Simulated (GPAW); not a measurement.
# 1T-MnO2 monolayer in an electric field

Wanted: the out-of-plane polarisability of 1T-MnO2 monolayer.

Main program and level: GPAW 26.7.0; GPAW, PAW setups; layer in a repeated cell with vacuum, relaxation of atoms and in-plane cell, in the first sound run; inputs show where later runs differ.

## 1. Starting point

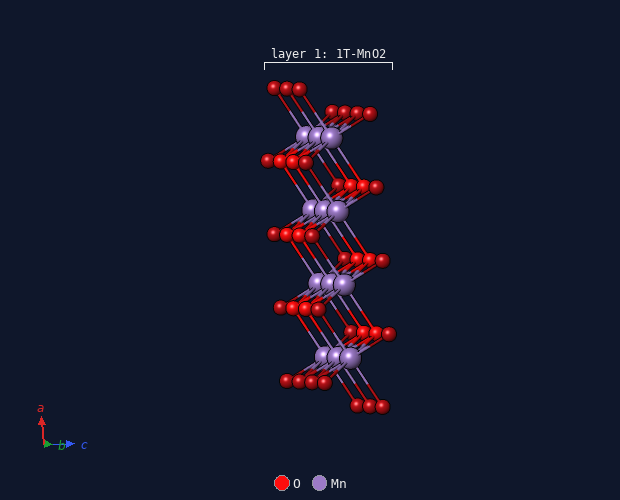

The cell as given, from the side, with the c axis across the page (oxygen red, manganese light purple). 3×2×1 cells are drawn. Some periodic images of atoms are drawn too.

The cell holds 3 atoms: 2 O and 1 Mn. Its edges and angles: a = 2.784 Å, b = 2.784 Å, c = 20.141 Å, α = 90.0°, β = 90.0°, γ = 120.0°. Vacuum lies along c.

## 2. Relaxation

Forces are removed first; all later runs use this geometry.

run.py

```python
import json
import numpy as np
from ase import Atoms
from ase.filters import FrechetCellFilter
from ase.optimize import BFGS
from gpaw import GPAW, PW

slab = Atoms(
    ['O', 'Mn', 'O'],
    positions=[
        [1.39188, 0.80360, 9.00000],
        [0.00000, 0.00000, 10.07036],
        [-0.00000, 1.60720, 11.14072]],
    cell=[[2.78375, 0.0, 0.0], [-1.39188, 2.4108, 0.0], [0.0, 0.0, 20.1407]],
    pbc=[True, True, True],
    magmoms=[0.0, 4.0, 0.0])

slab.calc = GPAW(mode=PW(600), xc='PBE', kpts={'size': (12, 12, 1), 'gamma': True},
                 occupations={'name': 'fermi-dirac', 'width': 0.05}, nbands='160%',
                 convergence={'density': 1e-05}, maxiter=200,
                 symmetry={'tolerance': 1e-3}, txt='slab.txt')
result = {}
# The in-plane cell is free; stress needs a cell that repeats along all three vectors
path = []
opt = BFGS(FrechetCellFilter(slab, mask=[1, 1, 0, 0, 0, 1]), maxstep=0.2)
opt.attach(lambda: path.append((slab.get_potential_energy(), slab.positions.tolist(), slab.get_forces().tolist())))
result['relaxed'] = bool(opt.run(fmax=0.02, steps=45))
result['path'] = path
result['cell'] = slab.cell.tolist()
print('in-plane lattice', slab.cell.cellpar().round(4)[[0, 1, 5]])
energy = slab.get_potential_energy()
fermi = slab.calc.get_fermi_level()
v = slab.calc.get_electrostatic_potential().mean((0, 1)) - fermi
n = slab.calc.get_pseudo_density().mean((0, 1))
L = slab.cell[2, 2]
z = np.arange(len(v)) * L / len(v)
low, high = slab.positions[:, 2].min(), slab.positions[:, 2].max()
below, above = np.interp([low - 6.8, high + 6.8], z, v)
slopes = [np.interp(x, z, np.gradient(v, z)) for x in (low - 6.8, high + 6.8)]
eps = np.array([[slab.calc.get_eigenvalues(k, s) for k in range(len(slab.calc.get_ibz_k_points()))]
                for s in range(slab.calc.get_number_of_spins())]) - fermi
top, bottom = eps[eps < 0].max(), eps[eps > 0].min()
dipole = slab.get_dipole_moment()[2]
print(f'energy {energy:.4f} eV, Fermi level {fermi:.4f} eV, dipole {dipole:.5f} e A')
print(f'potential 6.8 A off the faces, from the Fermi level: lower {below:.4f} eV, upper {above:.4f} eV')
print(f'slope of the potential there: lower {slopes[0]:.5f}, upper {slopes[1]:.5f} eV/A')
print(f'nearest levels on the mesh: {top:.4f} and {bottom:.4f} eV')
print('magnetic moment', round(slab.get_magnetic_moment(), 3))
result.update(energy=energy, fermi=fermi, dipole=dipole, below=below, above=above, slopes=slopes, edges=[top, bottom],
              z=z.tolist(), v=v.tolist(), n=n.tolist(), positions=slab.positions.tolist(),
              forces=slab.get_forces(apply_constraint=False).tolist(), moments=slab.get_magnetic_moments().tolist())
json.dump(result, open('result.json', 'w'))
```

Launch:

```console
OMP_NUM_THREADS=1 OPENBLAS_NUM_THREADS=1 python run.py
```

The program printed:

```text
Step          Energy          fmax
BFGS:    0      -24.545807        1.175616
BFGS:    1      -24.584340        0.888409
BFGS:    2      -24.663734        0.536510
BFGS:    3      -24.679014        0.442860
BFGS:    4      -24.725821        0.008994
in-plane lattice [  2.8524   2.8524 120.0001]
energy -24.7258 eV, Fermi level -4.5182 eV, dipole 0.00013 e A
potential 6.8 A off the faces, from the Fermi level: lower 7.1704 eV, upper 7.1695 eV
slope of the potential there: lower -0.00006, upper 0.00047 eV/A
nearest levels on the mesh: -0.6018 and 0.5087 eV
magnetic moment 3.0
```

Wall time 6.3 min (1 thread of Arm Neoverse V1, shared host); peak memory 0.4 GiB.

Numbers from this step:

| Item | Value |
| --- | --- |
| dipole along the normal | 1.27e-4 e·Å |
| levels nearest the Fermi level on the mesh | -0.6018, 0.5087 eV from the Fermi level |
| site moments | 0.03521, 2.820, 0.03521 μB |
| sum of the site moments | 2.891 μB |

The electrostatic potential energy of an electron (without an applied field's), less the Fermi level, planar mean by z:

```tsv
z (Å)	electrostatic potential energy of an electron (without an applied field's), less the Fermi level, planar mean (eV)
0	7.17
1	7.17
2	7.17
3	7.17
4	7.17
5	7.17
6	7.17
7	7.15
8	6.67
9	-10.3
10	-17.0
11	-12.6
12	6.33
13	7.14
14	7.17
15	7.17
16	7.17
17	7.17
18	7.17
19	7.17
20	7.17
```

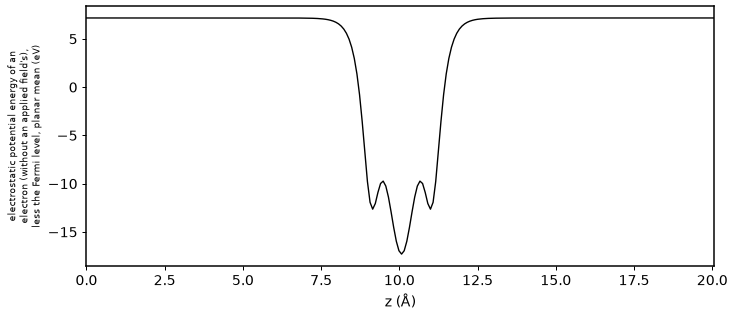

Electrostatic potential energy of an electron (without an applied field's), less the Fermi level, planar mean against z.

Pseudo valence density, planar mean against z:

```tsv
z (Å)	pseudo valence density, planar mean (e/Å³)
6	2.8e-5
8	0.0407
10	2.43
12	0.0717
14	4.7e-5
```

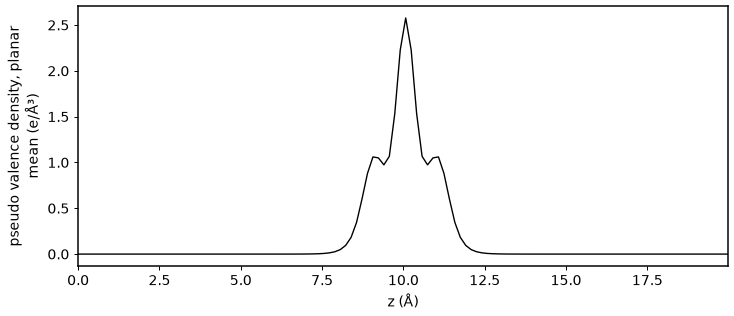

Pseudo valence density, planar mean against z.

Site moment by atom:

```tsv
atom	site moment (μB)
O1	0.04
Mn2	2.82
O3	0.04
```

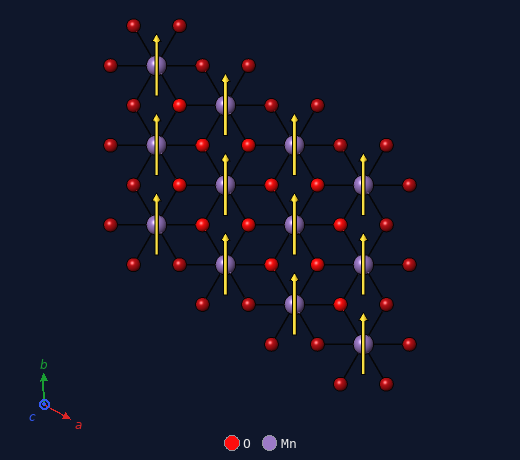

Site moment as arrows, the longest 2.82 μB. Up and down stand for the sign. Arrows give size and sign along the axis of quantisation, drawn up and down the page. 3×2×1 cells are drawn. Some periodic images of atoms are drawn too.

The relaxation lowered the energy of the cell by 0.180 eV (energies extrapolated to zero smearing; the optimiser's log prints free energies). The largest force left on a free atom is 0.0085 eV/Å.

## 3. The slab's potential

With the geometry fixed, the planar mean of the potential gives the vacuum level on each side.

This step: GPAW, PAW setups; slab in vacuum (GPAW 26.7.0).

The cell differs from the one that the last finished run ended in (c 20.141 → 19.958 Å).

Edit run.py of step 2 so:

```diff
@@ -3,4 +3,2 @@
 from ase import Atoms
-from ase.filters import FrechetCellFilter
-from ase.optimize import BFGS
 from gpaw import GPAW, PW
@@ -10,22 +8,15 @@
     positions=[
-        [1.39188, 0.80360, 9.00000],
-        [0.00000, 0.00000, 10.07036],
-        [-0.00000, 1.60720, 11.14072]],
-    cell=[[2.78375, 0.0, 0.0], [-1.39188, 2.4108, 0.0], [0.0, 0.0, 20.1407]],
-    pbc=[True, True, True],
+        [1.42619, 0.82341, 9.00000],
+        [-0.00000, 0.00000, 9.97885],
+        [0.00000, 1.64682, 10.95770]],
+    cell=[[2.85237, 0.0, 0.0], [-1.42619, 2.47023, 0.0], [0.0, 0.0, 19.9577]],
+    pbc=[True, True, False],
     magmoms=[0.0, 4.0, 0.0])
 
-slab.calc = GPAW(mode=PW(600), xc='PBE', kpts={'size': (12, 12, 1), 'gamma': True},
+slab.calc = GPAW(mode=PW(500), xc='PBE', kpts={'size': (12, 12, 1), 'gamma': True},
                  occupations={'name': 'fermi-dirac', 'width': 0.05}, nbands='160%',
                  convergence={'density': 1e-05}, maxiter=200,
+                 poissonsolver={'dipolelayer': 'xy'},
                  symmetry={'tolerance': 1e-3}, txt='slab.txt')
 result = {}
-# The in-plane cell is free; stress needs a cell that repeats along all three vectors
-path = []
-opt = BFGS(FrechetCellFilter(slab, mask=[1, 1, 0, 0, 0, 1]), maxstep=0.2)
-opt.attach(lambda: path.append((slab.get_potential_energy(), slab.positions.tolist(), slab.get_forces().tolist())))
-result['relaxed'] = bool(opt.run(fmax=0.02, steps=45))
-result['path'] = path
-result['cell'] = slab.cell.tolist()
-print('in-plane lattice', slab.cell.cellpar().round(4)[[0, 1, 5]])
 energy = slab.get_potential_energy()
```

The program printed:

```text
energy -24.0414 eV, Fermi level -4.4868 eV, dipole -0.00005 e A
potential 6.8 A off the faces, from the Fermi level: lower 7.1655 eV, upper 7.1655 eV
slope of the potential there: lower -0.00086, upper 0.00086 eV/A
nearest levels on the mesh: -0.5988 and 0.5053 eV
magnetic moment 3.0
```

Run time: 60 s. Hardware: 1 thread; peak memory 0.25 GiB.

Numbers from this step:

| Item | Value |
| --- | --- |
| dipole along the normal | -5.26e-5 e·Å |
| levels nearest the Fermi level on the mesh | -0.5988, 0.5053 eV from the Fermi level |
| upper work function | 7.165 eV |
| lower work function | 7.165 eV |
| site moments | 0.03520, 2.820, 0.03520 μB |
| upper ionisation energy | 7.764 eV |
| sum of the site moments | 2.890 μB |

Table of electrostatic potential energy of an electron (without an applied field's), less the Fermi level, planar mean by z:

```tsv
z (Å)	electrostatic potential energy of an electron (without an applied field's), less the Fermi level, planar mean (eV)
0	7.17
1	7.17
2	7.17
3	7.16
4	7.16
5	7.16
6	7.16
7	7.14
8	6.45
9	-12.2
10	-17.2
11	-11.5
12	6.56
13	7.14
14	7.16
15	7.16
16	7.16
17	7.17
18	7.17
19	7.17
```

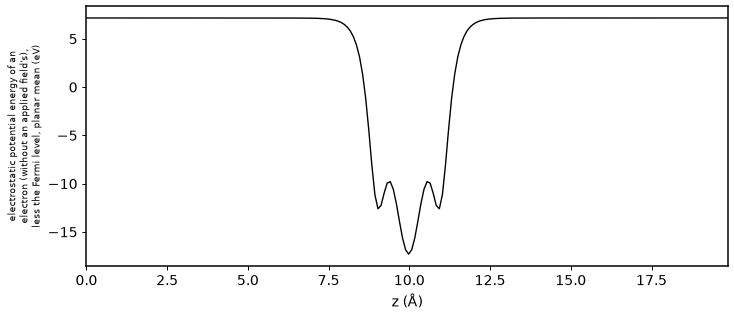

Electrostatic potential energy of an electron (without an applied field's), less the Fermi level, planar mean, plotted against z.

The pseudo valence density, planar mean by z:

```tsv
z (Å)	pseudo valence density, planar mean (e/Å³)
6	4.3e-5
8	0.0576
10	2.46
12	0.0487
14	3.8e-5
```

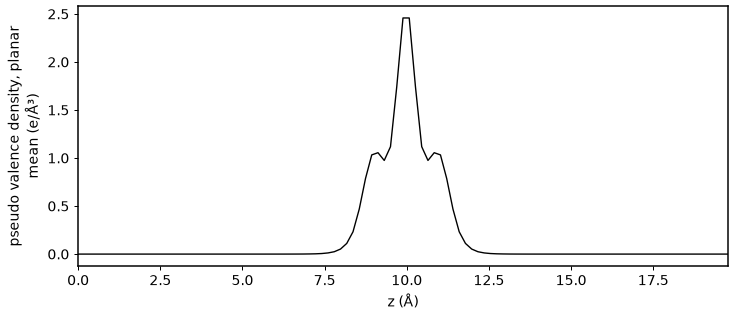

Pseudo valence density, planar mean, plotted against z.

Force by atom:

```tsv
atom	x (eV/Å)	y (eV/Å)	z (eV/Å)	size
O1	0.0000	0.0000	-0.0987	0.0987
Mn2	0.0000	0.0000	0.0000	0.0000
O3	0.0000	0.0000	0.0987	0.0987
```

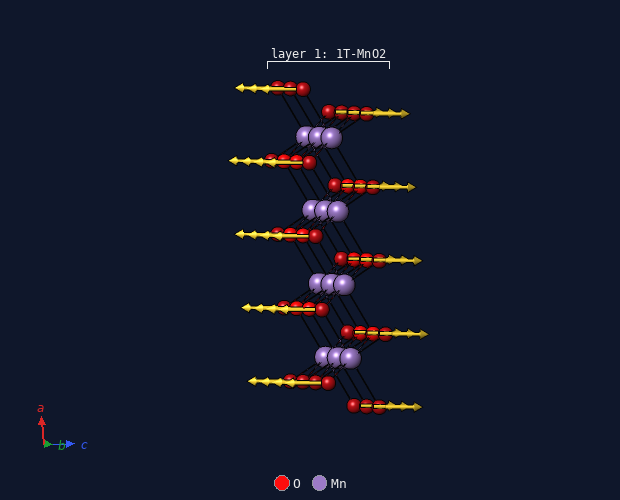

Force as arrows, the longest 0.0987 eV/Å. 3×2×1 cells are drawn. Some periodic images of atoms are drawn too.

The layer is gapped, so the Fermi level lies somewhere inside the gap, set by smearing and numerics, and these work functions are no property of the material; the band edges below the vacuum level are. The potential is flat to 8.6e-4 eV/Å where it is read, so the vacuum is wide enough.

## 4. Field on

A uniform field along the normal polarises the slab; the atoms stay fixed, so this is the electronic response alone.

Edit run.py of step 3 so:

```diff
@@ -4,2 +4,3 @@
 from gpaw import GPAW, PW
+from gpaw.external import ConstantElectricField
 
@@ -19,2 +20,3 @@
                  poissonsolver={'dipolelayer': 'xy'},
+                 external=ConstantElectricField(-0.2, [0, 0, 1]),
                  symmetry={'tolerance': 1e-3}, txt='slab.txt')
```

The program printed:

```text
energy -24.0430 eV, Fermi level -4.4878 eV, dipole -0.02393 e A
potential 6.8 A off the faces, from the Fermi level: lower 6.8595 eV, upper 7.4741 eV
slope of the potential there: lower -0.00088, upper 0.00088 eV/A
nearest levels on the mesh: -0.5984 and 0.5044 eV
magnetic moment 3.0
```

It took 4 min on 1 thread; peak memory 0.46 GiB.

This step gave:

```yaml
dipole_along_the_normal: -0.02393 e·Å
levels_nearest_the_fermi_level_on_the_mesh: -0.5984, 0.5044 eV from the Fermi level
site_moments: 0.03499, 2.820, 0.03533 μB
potential_below_the_slab_the_applied_field_s_own_ramp_left_out: 6.859 eV from the Fermi level
potential_above_the_slab_the_applied_field_s_own_ramp_left_out: 7.474 eV from the Fermi level
```

Table of electrostatic potential energy of an electron (without an applied field's), less the Fermi level, planar mean by z:

```tsv
z (Å)	electrostatic potential energy of an electron (without an applied field's), less the Fermi level, planar mean (eV)
0	7.17
1	6.86
2	6.86
3	6.86
4	6.86
5	6.86
6	6.85
7	6.84
8	6.17
9	-12.3
10	-17.2
11	-11.3
12	6.85
13	7.45
14	7.47
15	7.47
16	7.47
17	7.47
18	7.47
19	7.47
```

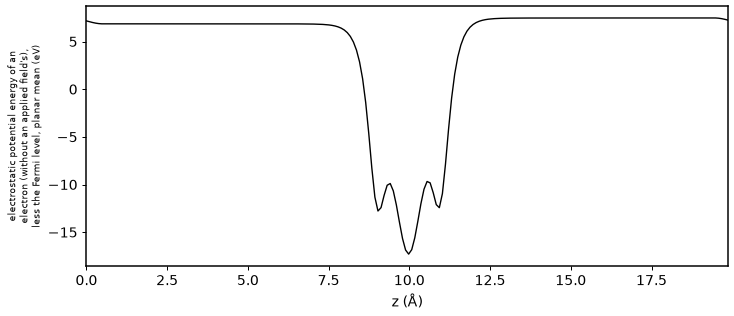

Electrostatic potential energy of an electron (without an applied field's), less the Fermi level, planar mean against z.

Force by atom:

```tsv
atom	x (eV/Å)	y (eV/Å)	z (eV/Å)	size
O1	0.000	-0.003	-0.055	0.055
Mn2	0.000	0.000	-0.085	0.085
O3	0.000	0.003	0.144	0.144
```

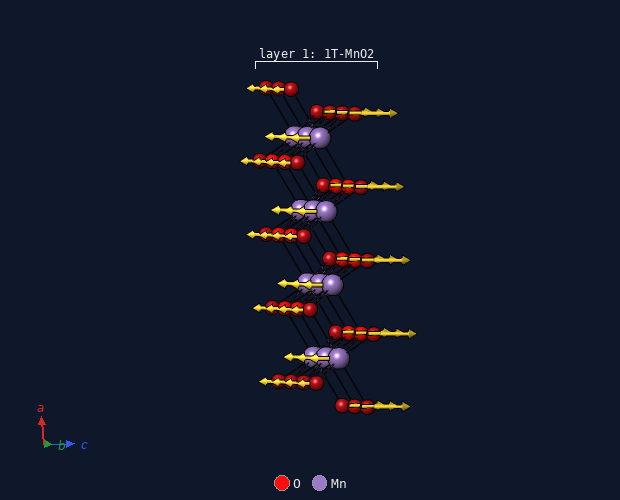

Force as arrows, the longest 0.144 eV/Å. 3×2×1 cells are drawn. Some periodic images of atoms are drawn too.

The dipole is now -0.0239 e Å, against -5.3e-5 in the run without a field.

## 5. In a field

Edit run.py of step 4 so:

```diff
@@ -20,3 +20,3 @@
                  poissonsolver={'dipolelayer': 'xy'},
-                 external=ConstantElectricField(-0.2, [0, 0, 1]),
+                 external=ConstantElectricField(-0.1, [0, 0, 1]),
                  symmetry={'tolerance': 1e-3}, txt='slab.txt')
```

The program printed:

```text
energy -24.0412 eV, Fermi level -4.4872 eV, dipole -0.01197 e A
potential 6.8 A off the faces, from the Fermi level: lower 7.0124 eV, upper 7.3196 eV
slope of the potential there: lower -0.00088, upper 0.00088 eV/A
nearest levels on the mesh: -0.5985 and 0.5044 eV
magnetic moment 3.0
```

It took 4.1 min on 1 thread; peak memory 0.46 GiB.

This step gave:

```yaml
dipole_along_the_normal: -0.01197 e·Å
levels_nearest_the_fermi_level_on_the_mesh: -0.5985, 0.5044 eV from the Fermi level
site_moments: 0.03508, 2.820, 0.03525 μB
potential_below_the_slab_the_applied_field_s_own_ramp_left_out: 7.012 eV from the Fermi level
potential_above_the_slab_the_applied_field_s_own_ramp_left_out: 7.320 eV from the Fermi level
```

Electrostatic potential energy of an electron (without an applied field's), less the Fermi level, planar mean against z:

```tsv
z (Å)	electrostatic potential energy of an electron (without an applied field's), less the Fermi level, planar mean (eV)
0	7.17
1	7.01
2	7.01
3	7.01
4	7.01
5	7.01
6	7.01
7	6.99
8	6.31
9	-12.3
10	-17.2
11	-11.4
12	6.70
13	7.30
14	7.32
15	7.32
16	7.32
17	7.32
18	7.32
19	7.32
```

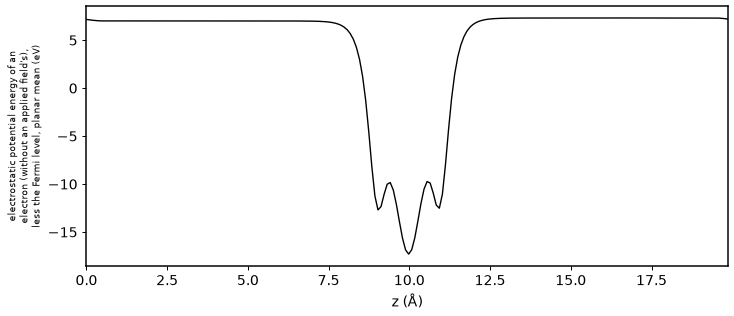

Electrostatic potential energy of an electron (without an applied field's), less the Fermi level, planar mean against z.

Force by atom:

```tsv
atom	x (eV/Å)	y (eV/Å)	z (eV/Å)	size
O1	0.000	-0.003	-0.077	0.077
Mn2	0.000	0.000	-0.043	0.043
O3	0.000	0.003	0.121	0.121
```

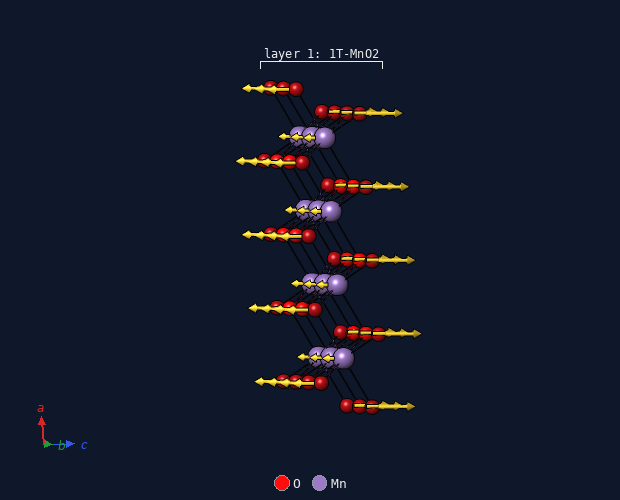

Force as arrows, the longest 0.121 eV/Å. 3×2×1 cells are drawn. Some periodic images of atoms are drawn too.

The dipole is now -0.0120 e Å, against -5.3e-5 in the run without a field.

## 6. Field on

Edit run.py of step 5 so:

```diff
@@ -20,3 +20,3 @@
                  poissonsolver={'dipolelayer': 'xy'},
-                 external=ConstantElectricField(-0.1, [0, 0, 1]),
+                 external=ConstantElectricField(-0.05, [0, 0, 1]),
                  symmetry={'tolerance': 1e-3}, txt='slab.txt')
```

The program printed:

```text
energy -24.0407 eV, Fermi level -4.4870 eV, dipole -0.00598 e A
potential 6.8 A off the faces, from the Fermi level: lower 7.0890 eV, upper 7.2426 eV
slope of the potential there: lower -0.00088, upper 0.00088 eV/A
nearest levels on the mesh: -0.5985 and 0.5045 eV
magnetic moment 3.0
```

Run time: 3.8 min. Hardware: 1 thread; peak memory 0.46 GiB.

## 7. Field on

Edit run.py of step 6 so:

```diff
@@ -20,3 +20,3 @@
                  poissonsolver={'dipolelayer': 'xy'},
-                 external=ConstantElectricField(-0.05, [0, 0, 1]),
+                 external=ConstantElectricField(0.05, [0, 0, 1]),
                  symmetry={'tolerance': 1e-3}, txt='slab.txt')
```

The program printed:

```text
energy -24.0407 eV, Fermi level -4.4870 eV, dipole 0.00598 e A
potential 6.8 A off the faces, from the Fermi level: lower 7.2426 eV, upper 7.0890 eV
slope of the potential there: lower -0.00088, upper 0.00088 eV/A
nearest levels on the mesh: -0.5985 and 0.5045 eV
magnetic moment 3.0
```

Wall time 3.9 min (1 thread); peak memory 0.46 GiB.

## 8. Field on

Edit run.py of step 7 so:

```diff
@@ -20,3 +20,3 @@
                  poissonsolver={'dipolelayer': 'xy'},
-                 external=ConstantElectricField(0.05, [0, 0, 1]),
+                 external=ConstantElectricField(0.1, [0, 0, 1]),
                  symmetry={'tolerance': 1e-3}, txt='slab.txt')
```

The program printed:

```text
energy -24.0412 eV, Fermi level -4.4872 eV, dipole 0.01197 e A
potential 6.8 A off the faces, from the Fermi level: lower 7.3196 eV, upper 7.0124 eV
slope of the potential there: lower -0.00088, upper 0.00088 eV/A
nearest levels on the mesh: -0.5985 and 0.5044 eV
magnetic moment 3.0
```

Elapsed: 3.8 min, on 1 thread; peak memory 0.46 GiB.

Electrostatic potential energy of an electron (without an applied field's), less the Fermi level, planar mean against z:

```tsv
z (Å)	electrostatic potential energy of an electron (without an applied field's), less the Fermi level, planar mean (eV)
0	7.17
2	7.32
4	7.32
6	7.31
8	6.60
10	-17.2
12	6.41
14	7.01
16	7.01
18	7.01
```

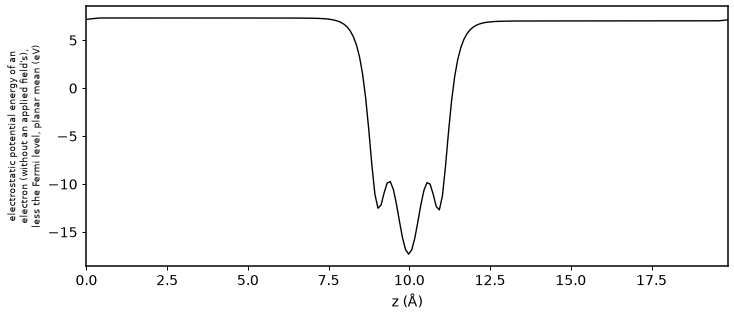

Electrostatic potential energy of an electron (without an applied field's), less the Fermi level, planar mean against z.

The dipole is now 0.0120 e Å, against -5.3e-5 in the run without a field.

(Part 1 of 2 ends here.)

[Logs are printed without paths, hosts, clocks, repeated set-up lines and the standing remarks that a program may print on its own settings, such as how far it seeks lower states.]

[Hosts, paths, dates, database ids (printed as entryN), source tags and the programs' standing remarks are cut or masked in the printed files.]
